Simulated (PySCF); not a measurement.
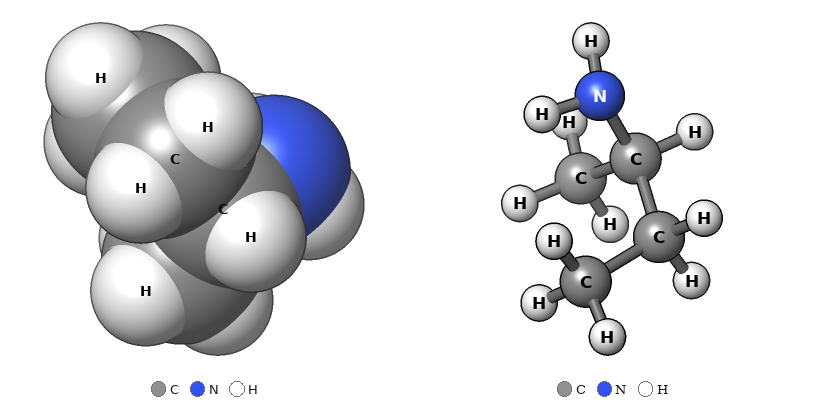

Both panels show the same species.

Count the atoms of each element.

Answer. C₄H₁₁N, 16 atoms: 4 carbon, 11 hydrogen and 1 nitrogen.

Count the bonded pairs by element.

Answer. 9 C–H, 3 C–C, 2 N–H, 1 C–N.

Describe its rings.

Answer. It has no ring.

More results for the same structure follow; atom numbers are the same in all pictures, views and colours differ. The geometry was computed by an optimisation with PBE0-D3(BJ)/def2-TZVP. No frequency run is at hand to confirm it as a minimum.

Symmetry

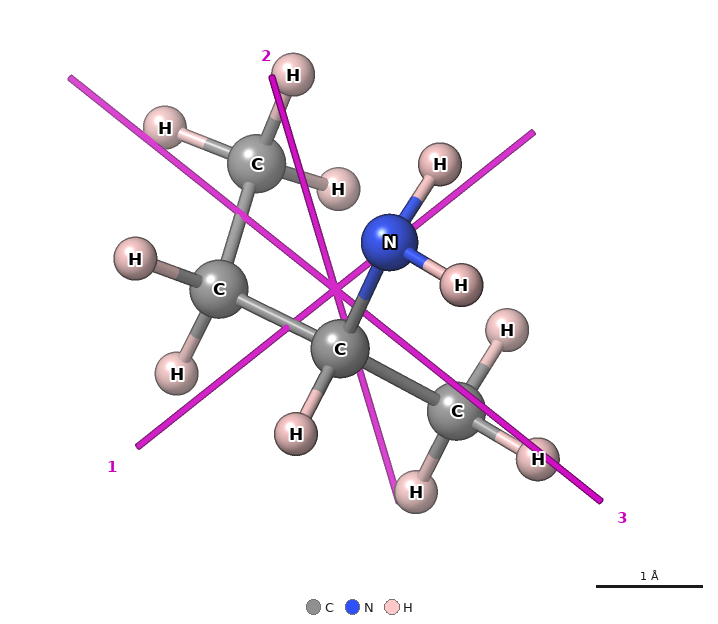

The three principal axes of inertia are drawn and numbered. Distant atoms are faded towards the background colour. No frequency run is at hand to confirm it as a minimum. Masses are those of the most abundant isotopes; constants are for the rigid equilibrium geometry.

Which line is the a axis (least moment of inertia), which b and which c?

Answer. a is line 3, b is line 2, c is line 1; the moments are 80.1, 132, 161 u Å².

Classify the rotor and give the rotational constants (MHz).

Answer. An asymmetric top (C1): A = 6309, B = 3841, C = 3132 MHz. Ray's parameter κ is −0.55, nearer the prolate limit.

Electronic properties

No frequency run is at hand to confirm it as a minimum. Level of theory: PBE0/pcSseg-2, gas phase (PySCF 2.14.0).

What is the HOMO energy (Kohn–Sham orbital)?

Answer. −6.85 eV.

Give the HOMO–LUMO gap at this level.

Answer. 7.34 eV.

Estimate the dipole moment.

Answer. 1.19 D.

NMR shielding

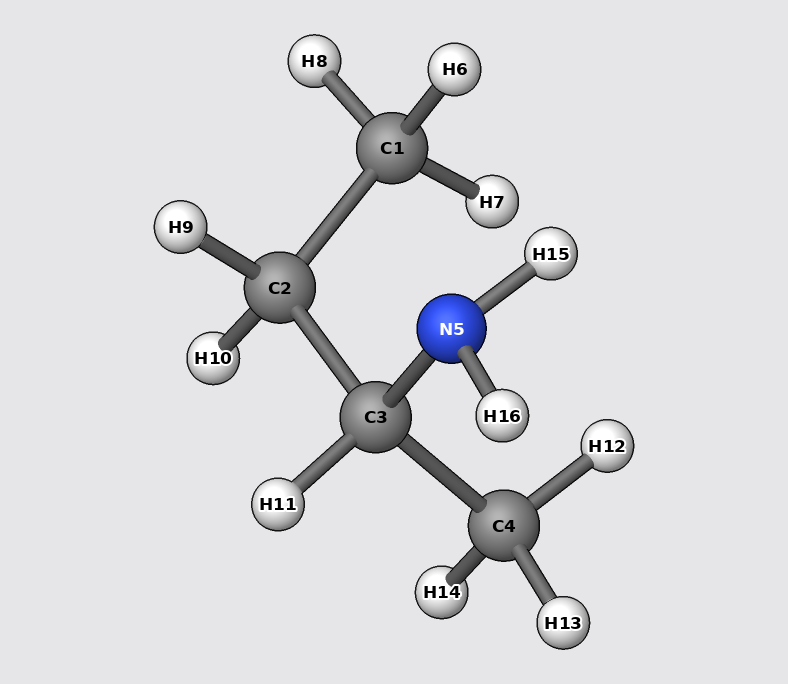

The questions are on isotropic NMR shieldings of the C atoms. No frequency run is at hand to confirm it as a minimum. Method: GIAO PBE0/pcSseg-2 NMR shielding, non-relativistic, gas phase (PySCF 2.14.0).

Which C atom is the most shielded (lowest chemical shift)?

Answer. C1 (179.8 ppm).

Which C atom is the least shielded (highest chemical shift)?

Answer. C3 (135.0 ppm).

How wide is the range of C shifts?

Answer. 44.8 ppm.

Give the isotropic NMR shieldings of the C atoms atom by atom.

| atom | σ (ppm) |
| --- | --- |
| C1 | 179.8 |
| C2 | 152.7 |
| C3 | 135.0 |
| C4 | 159.2 |

Charges

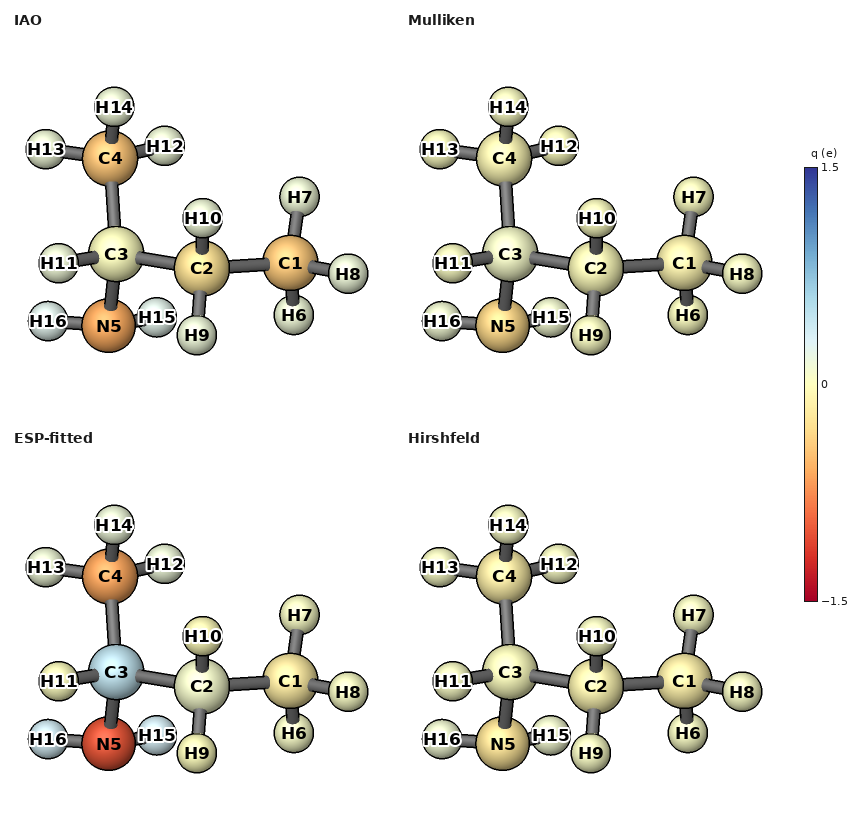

Atomic charges of one calculation by 4 schemes, on one colour scale. No frequency run is at hand to confirm it as a minimum. Method: PBE0/pcSseg-2 (PySCF 2.14.0).

On which atom do the schemes disagree most?

Answer. On N5 (from −1.00 to −0.24 e).

List the charges (e), one line for each set of equivalent atoms.

```csv
atom,IAO,Mulliken,ESP-fitted,Hirshfeld
C1,−0.43,−0.09,−0.17,−0.13
C2,−0.26,−0.02,0.08,−0.08
C3,0.01,0.07,0.47,0.01
C4,−0.45,−0.05,−0.63,−0.13
N5,−0.60,−0.34,−1.00,−0.24
H6,0.14,0.02,0.05,0.04
H7,0.13,0.02,0.04,0.04
H8,0.15,0.04,0.05,0.04
H9,0.14,0.03,−0.01,0.04
H10,0.13,0.02,−0.03,0.04
H11,0.13,0.03,0.00,0.04
H12,0.13,0.01,0.15,0.04
H13,0.14,0.02,0.14,0.04
H14,0.14,0.03,0.15,0.04
H15,0.24,0.10,0.34,0.10
H16,0.25,0.11,0.37,0.11
```

Quadrupole coupling

No frequency run is at hand to confirm it as a minimum. Electric field gradients from the ground-state density, PBE0/pcSseg-2 (PySCF 2.14.0), non-relativistic apart from any core potentials.

Give the largest field-gradient component, the quadrupole coupling constant and the asymmetry for 14N at N5 (Q = 20.44 mb), 2H at H6 (Q = 2.86 mb), 2H at H7 (Q = 2.86 mb), 2H at H8 (Q = 2.86 mb), 2H at H9 (Q = 2.86 mb).

```csv
atom,V_zz (a.u.),e²qQ/h (MHz),η
N5,−1.052,−5.05,0.12
H6,0.285,0.192,0.02
H7,0.286,0.192,0.02
H8,0.287,0.193,0.02
H9,0.280,0.188,0.03
```

Mulliken values depend strongly on the basis set and can even reverse the polarity of a bond.

Wall-clock times with 16 atoms in the input: PBE0/pcSseg-2 NMR shielding, 57 s; PBE0-D3(BJ)/def2-TZVP geometry optimisation, 3 min. They ran on one thread of Arm Neoverse V1. The times give a sense of scale, and aren't a controlled comparison. The hosts were shared with other jobs, which can slow a run.
